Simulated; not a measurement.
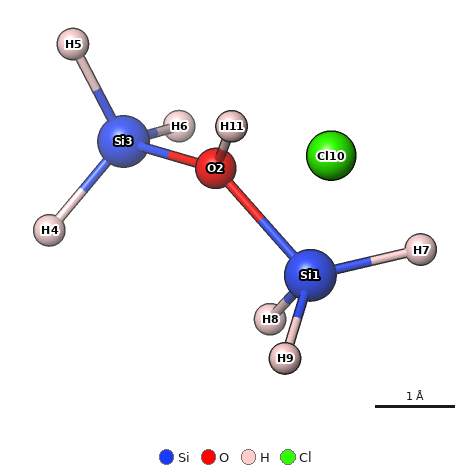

*The input geometry (ball-and-stick view, seen at a tilt; atoms are numbered from 1 in the order of the input).*

Run report: Si2H7ClO, molecular dynamics (part 1 of 3)

System: Si2H7ClO.
Method: RKS PBE0/6-31G*.

It belongs to a series of runs on one base structure; here: dynamics from the highest image of the converged band. Figures and captions count atoms from 1; the log counts them from 0 in places.

## Input
```yaml
crystal:
  periodic: [false, false, false]
  atoms:
    - { symbol: Si, position_ang: [0.014099, -0.244603, 0.031919] }
    - { symbol: O, position_ang: [-0.178151, -0.726007, 1.785106] }
    - { symbol: Si, position_ang: [-1.368872, -0.289466, 2.958847] }
    - { symbol: H, position_ang: [-2.687952, -0.740112, 2.465733] }
    - { symbol: H, position_ang: [-0.949158, -1.019714, 4.175406] }
    - { symbol: H, position_ang: [-1.31712, 1.176647, 3.143256] }
    - { symbol: H, position_ang: [1.069141, 0.74372, -0.267858] }
    - { symbol: H, position_ang: [-1.231707, 0.603085, 0.161264] }
    - { symbol: H, position_ang: [-0.36512, -1.256188, -0.974399] }
    - { symbol: Cl, position_ang: [1.921287, -1.8255, 0.634776] }
    - { symbol: H, position_ang: [0.634152, -1.351764, 1.90665] }
basis:
  gaussian: { orbitals: "6-31G*" }
hamiltonian:
  xc: pbe0
md:
  timestep: 0.5
  n_steps: 200
  ensemble: nve
  temperature: 100.0
  initial_velocities: maxwell_boltzmann
  seed: 5276
```

Command:
```bash
dft run input.yaml --threads 2 --pin off --max-ram 3072MiB --backend cpu --events-out ev --progress --plain --runs-dir out
```

## What the program printed
```
Engine: dft, x86_64-unknown-linux-gnu
Functional definition: PBE0
  parameter a = 0.25
  parameter kappa = 0.804
  parameter beta = 0.06672455060314922
  exchange = (1 - a)*pbe_x(kappa = kappa, mu = beta*pi^2/3) + a*exact_x
  correlation = pbe_c(beta = beta)
914 factors; integrals over basis functions are off by at most 6.9e-4 eV
mean field evaluation 1: about -30422.6178 eV, gradient 3.7e1 eV
mean field evaluation 2: about -30420.4939 eV, gradient 5.1e1 eV
mean field evaluation 4: about -30424.9985 eV, gradient 1.6e0 eV
mean field evaluation 8: about -30425.0311 eV, gradient 4.3e-2 eV
mean field -30425.03114416 eV, -1118.0992717210 hartree, gradient 1.1e-5 eV, S^2 0.000000; 0 other end points of the search recorded, 0 dependent functions left out
the calculation of the forces begins
reference -30425.03117499 eV, -1118.0992728540 hartree; 30, 30 occupied and 56, 56 virtual orbitals, 914 factors
md step     0: t =     0.00 fs  T =   100.0 K  F+E_penalty+E_count = -30425.03114416 eV  E_kin = 0.116334 eV  conserved = -30424.91481016 eV  (25 SCF iters)
these checks for a lower state are left out or cut short: starts, cluster_reference, orbital_swaps, neighbouring_geometries, increment
914 factors; integrals over basis functions are off by at most 6.8e-4 eV
mean field evaluation 16: about -30425.0032 eV, gradient 3.7e-1 eV
mean field -30425.02918964 eV, -1118.0991998938 hartree, gradient 1.5e-5 eV, S^2 0.000000; 0 other end points of the search recorded, 0 dependent functions left out
the calculation of the forces begins
reference -30425.02922049 eV, -1118.0992010275 hartree; 30, 30 occupied and 56, 56 virtual orbitals, 914 factors
md step     1: t =     0.50 fs  T =    98.3 K  F+E_penalty+E_count = -30425.02918964 eV  E_kin = 0.114394 eV  conserved = -30424.91479541 eV  (23 SCF iters)
[... from here on the SCF iterations and repeated set-up lines of each step are left out, up to the last step ...]
md step     2: t =     1.00 fs  T =    93.6 K  F+E_penalty+E_count = -30425.02359599 eV  E_kin = 0.108852 eV  conserved = -30424.91474381 eV  (23 SCF iters)
md step     3: t =     1.50 fs  T =    86.4 K  F+E_penalty+E_count = -30425.01519517 eV  E_kin = 0.100531 eV  conserved = -30424.91466376 eV  (23 SCF iters)
md step     4: t =     2.00 fs  T =    78.0 K  F+E_penalty+E_count = -30425.00526342 eV  E_kin = 0.090693 eV  conserved = -30424.91457019 eV  (23 SCF iters)
md step     5: t =     2.50 fs  T =    69.5 K  F+E_penalty+E_count = -30424.99528773 eV  E_kin = 0.080806 eV  conserved = -30424.91448124 eV  (23 SCF iters)
md step     6: t =     3.00 fs  T =    62.1 K  F+E_penalty+E_count = -30424.98667821 eV  E_kin = 0.072264 eV  conserved = -30424.91441457 eV  (22 SCF iters)
md step     7: t =     3.50 fs  T =    56.8 K  F+E_penalty+E_count = -30424.98048904 eV  E_kin = 0.066105 eV  conserved = -30424.91438377 eV  (22 SCF iters)
md step     8: t =     4.00 fs  T =    54.0 K  F+E_penalty+E_count = -30424.97721185 eV  E_kin = 0.062818 eV  conserved = -30424.91439338 eV  (22 SCF iters)
md step     9: t =     4.50 fs  T =    53.5 K  F+E_penalty+E_count = -30424.97669820 eV  E_kin = 0.062259 eV  conserved = -30424.91443920 eV  (22 SCF iters)
md step    10: t =     5.00 fs  T =    54.8 K  F+E_penalty+E_count = -30424.97822415 eV  E_kin = 0.063715 eV  conserved = -30424.91450964 eV  (22 SCF iters)
md step    11: t =     5.50 fs  T =    56.8 K  F+E_penalty+E_count = -30424.98067591 eV  E_kin = 0.066088 eV  conserved = -30424.91458774 eV  (22 SCF iters)
md step    12: t =     6.00 fs  T =    58.6 K  F+E_penalty+E_count = -30424.98280965 eV  E_kin = 0.068152 eV  conserved = -30424.91465719 eV  (23 SCF iters)
md step    13: t =     6.50 fs  T =    59.1 K  F+E_penalty+E_count = -30424.98351454 eV  E_kin = 0.068810 eV  conserved = -30424.91470408 eV  (23 SCF iters)
md step    14: t =     7.00 fs  T =    57.9 K  F+E_penalty+E_count = -30424.98202976 eV  E_kin = 0.067309 eV  conserved = -30424.91472037 eV  (23 SCF iters)
md step    15: t =     7.50 fs  T =    54.5 K  F+E_penalty+E_count = -30424.97807490 eV  E_kin = 0.063370 eV  conserved = -30424.91470449 eV  (23 SCF iters)
md step    16: t =     8.00 fs  T =    49.2 K  F+E_penalty+E_count = -30424.97188231 eV  E_kin = 0.057222 eV  conserved = -30424.91466007 eV  (22 SCF iters)
md step    17: t =     8.50 fs  T =    42.6 K  F+E_penalty+E_count = -30424.96414097 eV  E_kin = 0.049546 eV  conserved = -30424.91459524 eV  (22 SCF iters)
md step    18: t =     9.00 fs  T =    35.5 K  F+E_penalty+E_count = -30424.95586891 eV  E_kin = 0.041348 eV  conserved = -30424.91452074 eV  (22 SCF iters)
md step    19: t =     9.50 fs  T =    29.0 K  F+E_penalty+E_count = -30424.94824117 eV  E_kin = 0.033793 eV  conserved = -30424.91444863 eV  (22 SCF iters)
md step    20: t =    10.00 fs  T =    24.1 K  F+E_penalty+E_count = -30424.94239824 eV  E_kin = 0.028008 eV  conserved = -30424.91439044 eV  (22 SCF iters)
md step    21: t =    10.50 fs  T =    21.4 K  F+E_penalty+E_count = -30424.93926232 eV  E_kin = 0.024907 eV  conserved = -30424.91435556 eV  (22 SCF iters)
md step    22: t =    11.00 fs  T =    21.5 K  F+E_penalty+E_count = -30424.93938615 eV  E_kin = 0.025036 eV  conserved = -30424.91435036 eV  (26 SCF iters)
md step    23: t =    11.50 fs  T =    24.5 K  F+E_penalty+E_count = -30424.94285461 eV  E_kin = 0.028479 eV  conserved = -30424.91437575 eV  (22 SCF iters)
md step    24: t =    12.00 fs  T =    29.9 K  F+E_penalty+E_count = -30424.94926100 eV  E_kin = 0.034832 eV  conserved = -30424.91442936 eV  (22 SCF iters)
md step    25: t =    12.50 fs  T =    37.2 K  F+E_penalty+E_count = -30424.95775645 eV  E_kin = 0.043254 eV  conserved = -30424.91450294 eV  (22 SCF iters)
md step    26: t =    13.00 fs  T =    45.2 K  F+E_penalty+E_count = -30424.96717833 eV  E_kin = 0.052593 eV  conserved = -30424.91458487 eV  (22 SCF iters)
md step    27: t =    13.50 fs  T =    52.9 K  F+E_penalty+E_count = -30424.97623540 eV  E_kin = 0.061574 eV  conserved = -30424.91466154 eV  (22 SCF iters)
md step    28: t =    14.00 fs  T =    59.3 K  F+E_penalty+E_count = -30424.98372432 eV  E_kin = 0.069005 eV  conserved = -30424.91471946 eV  (22 SCF iters)
md step    29: t =    14.50 fs  T =    63.6 K  F+E_penalty+E_count = -30424.98874180 eV  E_kin = 0.073994 eV  conserved = -30424.91474787 eV  (22 SCF iters)
md step    30: t =    15.00 fs  T =    65.4 K  F+E_penalty+E_count = -30424.99085243 eV  E_kin = 0.076111 eV  conserved = -30424.91474116 eV  (22 SCF iters)
md step    31: t =    15.50 fs  T =    64.9 K  F+E_penalty+E_count = -30424.99017547 eV  E_kin = 0.075475 eV  conserved = -30424.91470031 eV  (22 SCF iters)
md step    32: t =    16.00 fs  T =    62.5 K  F+E_penalty+E_count = -30424.98736537 eV  E_kin = 0.072732 eV  conserved = -30424.91463352 eV  (22 SCF iters)
md step    33: t =    16.50 fs  T =    59.2 K  F+E_penalty+E_count = -30424.98347959 eV  E_kin = 0.068924 eV  conserved = -30424.91455557 eV  (22 SCF iters)
md step    34: t =    17.00 fs  T =    56.1 K  F+E_penalty+E_count = -30424.97975122 eV  E_kin = 0.065268 eV  conserved = -30424.91448358 eV  (22 SCF iters)
md step    35: t =    17.50 fs  T =    54.1 K  F+E_penalty+E_count = -30424.97731648 eV  E_kin = 0.062883 eV  conserved = -30424.91443383 eV  (22 SCF iters)
md step    36: t =    18.00 fs  T =    53.8 K  F+E_penalty+E_count = -30424.97695833 eV  E_kin = 0.062541 eV  conserved = -30424.91441778 eV  (22 SCF iters)
md step    37: t =    18.50 fs  T =    55.4 K  F+E_penalty+E_count = -30424.97893009 eV  E_kin = 0.064491 eV  conserved = -30424.91443865 eV  (22 SCF iters)
md step    38: t =    19.00 fs  T =    58.8 K  F+E_penalty+E_count = -30424.98290534 eV  E_kin = 0.068415 eV  conserved = -30424.91449063 eV  (22 SCF iters)
md step    39: t =    19.50 fs  T =    63.2 K  F+E_penalty+E_count = -30424.98806402 eV  E_kin = 0.073503 eV  conserved = -30424.91456146 eV  (22 SCF iters)
md step    40: t =    20.00 fs  T =    67.6 K  F+E_penalty+E_count = -30424.99328515 eV  E_kin = 0.078650 eV  conserved = -30424.91463552 eV  (22 SCF iters)
md step    41: t =    20.50 fs  T =    71.1 K  F+E_penalty+E_count = -30424.99739363 eV  E_kin = 0.082696 eV  conserved = -30424.91469742 eV  (23 SCF iters)
md step    42: t =    21.00 fs  T =    72.8 K  F+E_penalty+E_count = -30424.99940091 eV  E_kin = 0.084665 eV  conserved = -30424.91473561 eV  (23 SCF iters)
md step    43: t =    21.50 fs  T =    72.2 K  F+E_penalty+E_count = -30424.99868773 eV  E_kin = 0.083943 eV  conserved = -30424.91474424 eV  (22 SCF iters)
md step    44: t =    22.00 fs  T =    69.1 K  F+E_penalty+E_count = -30424.99510102 eV  E_kin = 0.080378 eV  conserved = -30424.91472314 eV  (23 SCF iters)
md step    45: t =    22.50 fs  T =    63.9 K  F+E_penalty+E_count = -30424.98895978 eV  E_kin = 0.074283 eV  conserved = -30424.91467718 eV  (23 SCF iters)
md step    46: t =    23.00 fs  T =    57.0 K  F+E_penalty+E_count = -30424.98098137 eV  E_kin = 0.066367 eV  conserved = -30424.91461463 eV  (25 SCF iters)
md step    47: t =    23.50 fs  T =    49.5 K  F+E_penalty+E_count = -30424.97215104 eV  E_kin = 0.057605 eV  conserved = -30424.91454571 eV  (23 SCF iters)
md step    48: t =    24.00 fs  T =    42.2 K  F+E_penalty+E_count = -30424.96355947 eV  E_kin = 0.049078 eV  conserved = -30424.91448102 eV  (22 SCF iters)
md step    49: t =    24.50 fs  T =    35.9 K  F+E_penalty+E_count = -30424.95623325 eV  E_kin = 0.041803 eV  conserved = -30424.91442994 eV  (22 SCF iters)
md step    50: t =    25.00 fs  T =    31.4 K  F+E_penalty+E_count = -30424.95098218 eV  E_kin = 0.036582 eV  conserved = -30424.91440009 eV  (22 SCF iters)
md step    51: t =    25.50 fs  T =    29.1 K  F+E_penalty+E_count = -30424.94828046 eV  E_kin = 0.033885 eV  conserved = -30424.91439567 eV  (22 SCF iters)
md step    52: t =    26.00 fs  T =    29.0 K  F+E_penalty+E_count = -30424.94819960 eV  E_kin = 0.033783 eV  conserved = -30424.91441706 eV  (22 SCF iters)
md step    53: t =    26.50 fs  T =    30.9 K  F+E_penalty+E_count = -30424.95040208 eV  E_kin = 0.035941 eV  conserved = -30424.91446071 eV  (22 SCF iters)
md step    54: t =    27.00 fs  T =    34.1 K  F+E_penalty+E_count = -30424.95419845 eV  E_kin = 0.039679 eV  conserved = -30424.91451951 eV  (22 SCF iters)
md step    55: t =    27.50 fs  T =    37.9 K  F+E_penalty+E_count = -30424.95866257 eV  E_kin = 0.044079 eV  conserved = -30424.91458343 eV  (22 SCF iters)
md step    56: t =    28.00 fs  T =    41.4 K  F+E_penalty+E_count = -30424.96279188 eV  E_kin = 0.048151 eV  conserved = -30424.91464116 eV  (22 SCF iters)
md step    57: t =    28.50 fs  T =    43.8 K  F+E_penalty+E_count = -30424.96568894 eV  E_kin = 0.051008 eV  conserved = -30424.91468124 eV  (23 SCF iters)
md step    58: t =    29.00 fs  T =    44.7 K  F+E_penalty+E_count = -30424.96673767 eV  E_kin = 0.052043 eV  conserved = -30424.91469508 eV  (22 SCF iters)
md step    59: t =    29.50 fs  T =    43.9 K  F+E_penalty+E_count = -30424.96573764 eV  E_kin = 0.051059 eV  conserved = -30424.91467866 eV  (22 SCF iters)
md step    60: t =    30.00 fs  T =    41.5 K  F+E_penalty+E_count = -30424.96296549 eV  E_kin = 0.048332 eV  conserved = -30424.91463392 eV  (22 SCF iters)
md step    61: t =    30.50 fs  T =    38.3 K  F+E_penalty+E_count = -30424.95914002 eV  E_kin = 0.044571 eV  conserved = -30424.91456934 eV  (22 SCF iters)
md step    62: t =    31.00 fs  T =    35.1 K  F+E_penalty+E_count = -30424.95528594 eV  E_kin = 0.040787 eV  conserved = -30424.91449911 eV  (22 SCF iters)
md step    63: t =    31.50 fs  T =    32.7 K  F+E_penalty+E_count = -30424.95251470 eV  E_kin = 0.038076 eV  conserved = -30424.91443914 eV  (22 SCF iters)
md step    64: t =    32.00 fs  T =    32.1 K  F+E_penalty+E_count = -30424.95177213 eV  E_kin = 0.037368 eV  conserved = -30424.91440375 eV  (22 SCF iters)
md step    65: t =    32.50 fs  T =    33.7 K  F+E_penalty+E_count = -30424.95361265 eV  E_kin = 0.039211 eV  conserved = -30424.91440212 eV  (22 SCF iters)
md step    66: t =    33.00 fs  T =    37.5 K  F+E_penalty+E_count = -30424.95805950 eV  E_kin = 0.043624 eV  conserved = -30424.91443518 eV  (22 SCF iters)
md step    67: t =    33.50 fs  T =    43.1 K  F+E_penalty+E_count = -30424.96459047 eV  E_kin = 0.050095 eV  conserved = -30424.91449542 eV  (22 SCF iters)
md step    68: t =    34.00 fs  T =    49.6 K  F+E_penalty+E_count = -30424.97225152 eV  E_kin = 0.057682 eV  conserved = -30424.91456975 eV  (22 SCF iters)
md step    69: t =    34.50 fs  T =    56.1 K  F+E_penalty+E_count = -30424.97986320 eV  E_kin = 0.065220 eV  conserved = -30424.91464275 eV  (26 SCF iters)
md step    70: t =    35.00 fs  T =    61.5 K  F+E_penalty+E_count = -30424.98626524 eV  E_kin = 0.071565 eV  conserved = -30424.91470000 eV  (22 SCF iters)
md step    71: t =    35.50 fs  T =    65.2 K  F+E_penalty+E_count = -30424.99054111 eV  E_kin = 0.075809 eV  conserved = -30424.91473175 eV  (22 SCF iters)
md step    72: t =    36.00 fs  T =    66.6 K  F+E_penalty+E_count = -30424.99217441 eV  E_kin = 0.077441 eV  conserved = -30424.91473381 eV  (22 SCF iters)
md step    73: t =    36.50 fs  T =    65.7 K  F+E_penalty+E_count = -30424.99111648 eV  E_kin = 0.076408 eV  conserved = -30424.91470805 eV  (22 SCF iters)
md step    74: t =    37.00 fs  T =    62.8 K  F+E_penalty+E_count = -30424.98776211 eV  E_kin = 0.073102 eV  conserved = -30424.91466057 eV  (22 SCF iters)
md step    75: t =    37.50 fs  T =    58.7 K  F+E_penalty+E_count = -30424.98285244 eV  E_kin = 0.068252 eV  conserved = -30424.91460079 eV  (22 SCF iters)
md step    76: t =    38.00 fs  T =    54.0 K  F+E_penalty+E_count = -30424.97732773 eV  E_kin = 0.062788 eV  conserved = -30424.91453934 eV  (22 SCF iters)
md step    77: t =    38.50 fs  T =    49.6 K  F+E_penalty+E_count = -30424.97215918 eV  E_kin = 0.057673 eV  conserved = -30424.91448636 eV  (22 SCF iters)
md step    78: t =    39.00 fs  T =    46.2 K  F+E_penalty+E_count = -30424.96818687 eV  E_kin = 0.053736 eV  conserved = -30424.91445041 eV  (22 SCF iters)
md step    79: t =    39.50 fs  T =    44.3 K  F+E_penalty+E_count = -30424.96598531 eV  E_kin = 0.051549 eV  conserved = -30424.91443639 eV  (22 SCF iters)
md step    80: t =    40.00 fs  T =    44.1 K  F+E_penalty+E_count = -30424.96577837 eV  E_kin = 0.051332 eV  conserved = -30424.91444630 eV  (22 SCF iters)
md step    81: t =    40.50 fs  T =    45.5 K  F+E_penalty+E_count = -30424.96740970 eV  E_kin = 0.052932 eV  conserved = -30424.91447782 eV  (22 SCF iters)
md step    82: t =    41.00 fs  T =    48.0 K  F+E_penalty+E_count = -30424.97037717 eV  E_kin = 0.055851 eV  conserved = -30424.91452595 eV  (22 SCF iters)
md step    83: t =    41.50 fs  T =    51.0 K  F+E_penalty+E_count = -30424.97392038 eV  E_kin = 0.059338 eV  conserved = -30424.91458200 eV  (22 SCF iters)
md step    84: t =    42.00 fs  T =    53.7 K  F+E_penalty+E_count = -30424.97715549 eV  E_kin = 0.062519 eV  conserved = -30424.91463617 eV  (22 SCF iters)
md step    85: t =    42.50 fs  T =    55.5 K  F+E_penalty+E_count = -30424.97923329 eV  E_kin = 0.064555 eV  conserved = -30424.91467827 eV  (23 SCF iters)
md step    86: t =    43.00 fs  T =    55.7 K  F+E_penalty+E_count = -30424.97950096 eV  E_kin = 0.064801 eV  conserved = -30424.91469949 eV  (23 SCF iters)
md step    87: t =    43.50 fs  T =    54.1 K  F+E_penalty+E_count = -30424.97764048 eV  E_kin = 0.062946 eV  conserved = -30424.91469410 eV  (23 SCF iters)
md step    88: t =    44.00 fs  T =    50.8 K  F+E_penalty+E_count = -30424.97375718 eV  E_kin = 0.059096 eV  conserved = -30424.91466090 eV  (23 SCF iters)
md step    89: t =    44.50 fs  T =    46.2 K  F+E_penalty+E_count = -30424.96839452 eV  E_kin = 0.053790 eV  conserved = -30424.91460440 eV  (23 SCF iters)
md step    90: t =    45.00 fs  T =    41.2 K  F+E_penalty+E_count = -30424.96246014 eV  E_kin = 0.047925 eV  conserved = -30424.91453487 eV  (23 SCF iters)
md step    91: t =    45.50 fs  T =    36.6 K  F+E_penalty+E_count = -30424.95706433 eV  E_kin = 0.042598 eV  conserved = -30424.91446610 eV  (23 SCF iters)
md step    92: t =    46.00 fs  T =    33.4 K  F+E_penalty+E_count = -30424.95329851 eV  E_kin = 0.038885 eV  conserved = -30424.91441304 eV  (23 SCF iters)
md step    93: t =    46.50 fs  T =    32.3 K  F+E_penalty+E_count = -30424.95199887 eV  E_kin = 0.037611 eV  conserved = -30424.91438830 eV  (26 SCF iters)
md step    94: t =    47.00 fs  T =    33.7 K  F+E_penalty+E_count = -30424.95355336 eV  E_kin = 0.039155 eV  conserved = -30424.91439804 eV  (23 SCF iters)
md step    95: t =    47.50 fs  T =    37.3 K  F+E_penalty+E_count = -30424.95780660 eV  E_kin = 0.043366 eV  conserved = -30424.91444057 eV  (23 SCF iters)
md step    96: t =    48.00 fs  T =    42.6 K  F+E_penalty+E_count = -30424.96408819 eV  E_kin = 0.049582 eV  conserved = -30424.91450592 eV  (23 SCF iters)
md step    97: t =    48.50 fs  T =    48.8 K  F+E_penalty+E_count = -30424.97136106 eV  E_kin = 0.056781 eV  conserved = -30424.91457984 eV  (23 SCF iters)
md step    98: t =    49.00 fs  T =    54.8 K  F+E_penalty+E_count = -30424.97844575 eV  E_kin = 0.063798 eV  conserved = -30424.91464738 eV  (23 SCF iters)
md step    99: t =    49.50 fs  T =    59.8 K  F+E_penalty+E_count = -30424.98426333 eV  E_kin = 0.069568 eV  conserved = -30424.91469503 eV  (23 SCF iters)
md step   100: t =    50.00 fs  T =    63.0 K  F+E_penalty+E_count = -30424.98804406 eV  E_kin = 0.073329 eV  conserved = -30424.91471472 eV  (23 SCF iters)
md step   101: t =    50.50 fs  T =    64.3 K  F+E_penalty+E_count = -30424.98945622 eV  E_kin = 0.074752 eV  conserved = -30424.91470452 eV  (23 SCF iters)
md step   102: t =    51.00 fs  T =    63.6 K  F+E_penalty+E_count = -30424.98863975 eV  E_kin = 0.073971 eV  conserved = -30424.91466826 eV  (23 SCF iters)
md step   103: t =    51.50 fs  T =    61.5 K  F+E_penalty+E_count = -30424.98614913 eV  E_kin = 0.071535 eV  conserved = -30424.91461411 eV  (23 SCF iters)
md step   104: t =    52.00 fs  T =    58.7 K  F+E_penalty+E_count = -30424.98282588 eV  E_kin = 0.068273 eV  conserved = -30424.91455286 eV  (22 SCF iters)
md step   105: t =    52.50 fs  T =    56.0 K  F+E_penalty+E_count = -30424.97962898 eV  E_kin = 0.065133 eV  conserved = -30424.91449579 eV  (22 SCF iters)
md step   106: t =    53.00 fs  T =    54.2 K  F+E_penalty+E_count = -30424.97745494 eV  E_kin = 0.063002 eV  conserved = -30424.91445314 eV  (22 SCF iters)
```

Time and hardware: the PBE0/6-31G* dynamics run behind this (11 atoms in its input) took 5.8 min on 2 threads of Intel Xeon 6975P-C (Granite Rapids), with a peak memory of 0.19 GiB. The host was shared, and the program was a development build.
